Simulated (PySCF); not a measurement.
## Run report: F₂ (charge +1), geometry relaxation

The run: geometry relaxation of F₂, charge +1, multiplicity 2. Method and program: wB97X/def2-TZVP, UKS (PySCF 2.14.0).

The atoms were displaced at random from an optimised geometry. The geometry is that of the parent species in another charge or spin state. Figures and captions count atoms from 1; the log counts them from 0 in places.

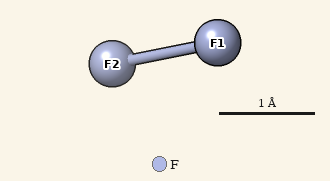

The input geometry (ball-and-stick view, seen at a tilt; atoms are numbered from 1 in the order of the input). Bond lengths as drawn: F–F 1.35 Å.

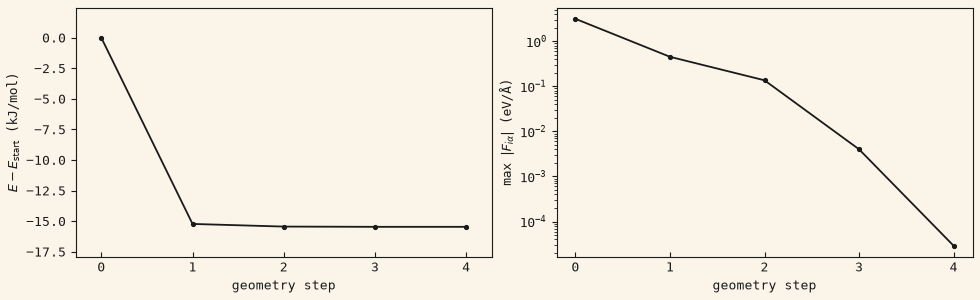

Progress of the relaxation, step by step (steps are counted from 0).

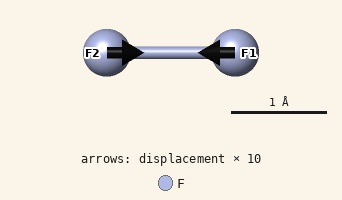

The starting structure with the displacements as black arrows, magnified 10 times (ball-and-stick view, seen at a tilt). The two geometries are laid on each other by the best rigid fit. The largest moves after the best rigid fit, 0.040 Å, are those of F1 and F2. Among the contacts that change: F1–F2 1.351 → 1.272 Å. After 4 geometry steps the energy has fallen by 15.5 kJ/mol. Largest force component: 3.2 eV/Å at the start, under 0.0001 eV/Å at the end. (Atoms are counted from 1 in the order of the input.)

The input and output of the run follow.

The input (input.py)
```python
from pyscf import gto, dft, symm
from pyscf.hessian import thermo
from pyscf.geomopt.geometric_solver import kernel as optimise

system = gto.Mole()
system.atom = 'input.xyz'
system.charge = 1
system.verbose = 3
system.basis = 'def2-tzvp'
system.max_memory = 1860
system.spin = 1
system.build()

mf = dft.UKS(system)
mf.xc = 'wb97x'
mf.conv_tol = 1e-10
mf.grids.level = 4
mf = mf.newton()
converged, mol_eq = optimise(mf, maxsteps=80)
print('converged:', converged)
print(mol_eq.tostring())

mf.reset(mol_eq)
system = mol_eq
mf.kernel()
etot = mf.e_tot
print('Final energy', etot)
hess = mf.Hessian().kernel()
modes = thermo.harmonic_analysis(system, hess)
thermo.dump_normal_mode(system, modes)
symm.geom.TOLERANCE = 1e-3  # for the symmetry number
th = thermo.thermo(mf, modes['freq_au'], 298.15, 101325)
thermo.dump_thermo(system, th)
```

File input.xyz
```
2

F     -0.575663     0.207071    -0.275054
F      0.571049    -0.233515     0.287104
```

Command:
```bash
OMP_NUM_THREADS=1 python input.py
```

Output
```
#|     Arguments passed to driver run_optimizer():      |#
customengine              <pyscf.geomopt.geometric_solver.PySCFEngine object>
maxiter                   80
----------------------------------------------------------
Custom engine selected.
Bonds will be generated from interatomic distances less than 1.20 times sum of covalent radii
6 internal coordinates being used (instead of 6 Cartesians)
Internal coordinate system (atoms numbered from 1):
Distance 1-2
Translation-X 1-2
Translation-Y 1-2
Translation-Z 1-2
Rotation-A 1-2
Rotation-B 1-2
Rotation-C 1-2
<class 'geometric.internal.Distance'> : 1
<class 'geometric.internal.TranslationX'> : 1
<class 'geometric.internal.TranslationY'> : 1
<class 'geometric.internal.TranslationZ'> : 1
<class 'geometric.internal.RotationA'> : 1
<class 'geometric.internal.RotationB'> : 1
<class 'geometric.internal.RotationC'> : 1
> ===== Optimization Info: ====
> Job type: Energy minimization
> Maximum number of optimization cycles: 80
> Initial / maximum trust radius (Angstrom): 0.100 / 0.300
> Convergence Criteria:
> Will converge when all 5 criteria are reached:
>  |Delta-E| < 1.00e-06
>  RMS-Grad  < 3.00e-04
>  Max-Grad  < 4.50e-04
>  RMS-Disp  < 1.20e-03
>  Max-Disp  < 1.80e-03
> === End Optimization Info ===

Geometry optimization cycle 1
Cartesian coordinates (Angstrom)
 Atom        New coordinates             dX        dY        dZ
   F  -0.575663   0.207071  -0.275054    0.000000  0.000000  0.000000
   F   0.571049  -0.233515   0.287104    0.000000  0.000000  0.000000

WARN: Mole.unit (angstrom) is changed to Bohr

WARN: HOMO -0.444573888707254 >= LUMO -0.444573888707251

converged SCF energy = -198.978156267811  <S^2> = 0.75300706  2S+1 = 2.0030048
--------------- SecondOrderUKS_Scanner gradients ---------------
         x                y                z
0 F    -0.0614933968     0.0236274783    -0.0301468022
1 F     0.0614933968    -0.0236274783     0.0301468022
----------------------------------------------
cycle 1: E = -198.978156268  dE = -198.978  norm(grad) = 0.102455
Step    0 : Gradient = 7.245e-02/7.245e-02 (rms/max) Energy = -198.9781562678
Hessian Eigenvalues: 5.00000e-02 5.00000e-02 5.00000e-02 ... 5.00000e-02 5.00000e-02 5.48182e-01

Geometry optimization cycle 2
Cartesian coordinates (Angstrom)
 Atom        New coordinates             dX        dY        dZ
   F  -0.545991   0.195655  -0.260494    0.029672 -0.011416  0.014560
   F   0.541377  -0.222099   0.272544   -0.029672  0.011416 -0.014560
converged SCF energy = -198.983953419146  <S^2> = 0.75285658  2S+1 = 2.0028545
--------------- SecondOrderUKS_Scanner gradients ---------------
         x                y                z
0 F    -0.0088296379     0.0033924589    -0.0043290039
1 F     0.0088296379    -0.0033924589     0.0043290039
----------------------------------------------
cycle 2: E = -198.983953419  dE = -0.00579715  norm(grad) = 0.0147113
Step    1 : Displace = 3.497e-02/3.497e-02 (rms/max) Trust = 1.000e-01 (=) Grad = 1.040e-02/1.040e-02 (rms/max) E (change) = -198.9839534191 (-5.797e-03) Quality = 1.211
Hessian Eigenvalues: 5.00000e-02 5.00000e-02 5.00000e-02 ... 5.00000e-02 5.00000e-02 4.69469e-01

Geometry optimization cycle 3
Cartesian coordinates (Angstrom)
 Atom        New coordinates             dX        dY        dZ
   F  -0.541021   0.193741  -0.258043    0.004970 -0.001914  0.002452
   F   0.536407  -0.220185   0.270093   -0.004970  0.001914 -0.002452
converged SCF energy = -198.984035898056  <S^2> = 0.75282855  2S+1 = 2.0028265
--------------- SecondOrderUKS_Scanner gradients ---------------
         x                y                z
0 F     0.0026573236    -0.0010209752     0.0013022001
1 F    -0.0026573236     0.0010209752    -0.0013022001
----------------------------------------------
cycle 3: E = -198.984035898  dE = -8.24789e-05  norm(grad) = 0.00442707
Step    2 : Displace = 5.863e-03/5.863e-03 (rms/max) Trust = 1.414e-01 (+) Grad = 3.130e-03/3.130e-03 (rms/max) E (change) = -198.9840358981 (-8.248e-05) Quality = 0.716
Hessian Eigenvalues: 5.00000e-02 5.00000e-02 5.00000e-02 ... 5.00000e-02 5.00000e-02 6.10747e-01

Geometry optimization cycle 4
Cartesian coordinates (Angstrom)
 Atom        New coordinates             dX        dY        dZ
   F  -0.542174   0.194185  -0.258602   -0.001153  0.000444 -0.000560
   F   0.537560  -0.220629   0.270652    0.001153 -0.000444  0.000560
converged SCF energy = -198.984043669695  <S^2> = 0.75283512  2S+1 = 2.0028331
--------------- SecondOrderUKS_Scanner gradients ---------------
         x                y                z
0 F    -0.0000780872     0.0000300397    -0.0000387188
1 F     0.0000780872    -0.0000300397     0.0000387188
----------------------------------------------
cycle 4: E = -198.98404367  dE = -7.77164e-06  norm(grad) = 0.000130377
Step    3 : Displace = 1.356e-03/1.356e-03 (rms/max) Trust = 1.414e-01 (=) Grad = 9.219e-05/9.219e-05 (rms/max) E (change) = -198.9840436697 (-7.772e-06) Quality = 0.969
Hessian Eigenvalues: 4.99999e-02 5.00000e-02 5.00000e-02 ... 5.00000e-02 5.00000e-02 6.28733e-01

Geometry optimization cycle 5
Cartesian coordinates (Angstrom)
 Atom        New coordinates             dX        dY        dZ
   F  -0.542145   0.194173  -0.258579    0.000030 -0.000012  0.000023
   F   0.537531  -0.220617   0.270629   -0.000030  0.000012 -0.000023
converged SCF energy = -198.984043676341  <S^2> = 0.75283493  2S+1 = 2.0028329
--------------- SecondOrderUKS_Scanner gradients ---------------
         x                y                z
0 F    -0.0000005631     0.0000000892    -0.0000002632
1 F     0.0000005631    -0.0000000892     0.0000002632
----------------------------------------------
cycle 5: E = -198.984043676  dE = -6.64548e-09  norm(grad) = 8.88044e-07
Step    4 : Displace = 3.880e-05/3.880e-05 (rms/max) Trust = 2.000e-01 (+) Grad = 6.279e-07/6.279e-07 (rms/max) E (change) = -198.9840436763 (-6.645e-09) Quality = 0.982
Hessian Eigenvalues: 4.99999e-02 5.00000e-02 5.00000e-02 ... 5.00000e-02 5.00000e-02 6.28733e-01
Converged! =D

converged: True
F          -0.54214452        0.19417316       -0.25857886
F           0.53753052       -0.22061716        0.27062886

WARN: HOMO -0.426428893163286 >= LUMO -0.426428893163287

converged SCF energy = -198.984043690477  <S^2> = 0.75283493  2S+1 = 2.0028329
Final energy -198.9840436904766
Mode                                 0
Irrep
Freq [cm^-1]                     1316.9063
Reduced mass [au]                  18.9984
Force const [Dyne/A]               19.4123
Char temp [K]                    1894.7350
Normal mode                   x     y     z
       0   F                 0.14 -0.05  0.07
       1   F                -0.14  0.05 -0.07
temperature 298.1500 [K]
pressure 101325.00 [Pa]
Rotational constants [GHz] inf 32.88536 32.88536
Symmetry number 2
Zero-point energy (ZPE) 0.00300 [Eh]   7876.849 [J/mol]
                           tot       elec      trans        rot        vib
Entropy [J/mol/K]       206.111      5.763    154.112     46.130      0.106
Cv [J/mol/K]             21.372      0.000     12.472      8.314      0.586
Cp [J/mol/K]             29.686      0.000     20.786      8.314      0.586
Internal energy [J/mol]                      3718.434   2478.956   7904.278
Internal energy [Eh]   -198.97867  -198.98404
Enthalpy [J/mol]                             6197.391   2478.956   7904.278
Enthalpy [Eh]          -198.97773
Gibbs free energy [J/mol]                  -39750.989 -11274.624   7872.537
Gibbs free energy [Eh] -199.00113
```

Trajectory as extended XYZ (Å, eV, eV/Å), 5 frames, from step=0 to step=4
```
2
Properties=species:S:1:pos:R:3:forces:R:3 step=0 energy=-5414.47146
F    -0.5757    0.2071   -0.2751    3.1621  -1.2150   1.5502
F     0.5710   -0.2335    0.2871   -3.1621   1.2150  -1.5502
2
Properties=species:S:1:pos:R:3:forces:R:3 step=1 energy=-5414.62921
F    -0.5460    0.1957   -0.2605    0.4540  -0.1744   0.2226
F     0.5414   -0.2221    0.2725   -0.4540   0.1744  -0.2226
2
Properties=species:S:1:pos:R:3:forces:R:3 step=2 energy=-5414.63146
F    -0.5410    0.1937   -0.2580   -0.1366   0.0525  -0.0670
F     0.5364   -0.2202    0.2701    0.1366  -0.0525   0.0670
2
Properties=species:S:1:pos:R:3:forces:R:3 step=3 energy=-5414.63167
F    -0.5422    0.1942   -0.2586    0.0040  -0.0015   0.0020
F     0.5376   -0.2206    0.2707   -0.0040   0.0015  -0.0020
2
Properties=species:S:1:pos:R:3:forces:R:3 step=4 energy=-5414.63167
F    -0.5421    0.1942   -0.2586    0.0000   0.0000   0.0000
F     0.5375   -0.2206    0.2706    0.0000   0.0000   0.0000
```

Key numbers

| quantity | value |
| --- | --- |
| outcome | converged |
| total energy | −198.984044 hartree |
| basis functions | 62 |
| ⟨S²⟩ | 0.753 |
| zero-point energy | 0.003000 hartree |
| wavenumbers, lowest and highest | 1317 cm⁻¹ |
| hardware | 1 thread of Intel Xeon (Granite Rapids), 64 GiB of memory available, shared host |
| wall time | 69 s |
| peak memory | 0.93 GiB |

The record of the run, not the program, notes: dipole of an ion depends on the origin.
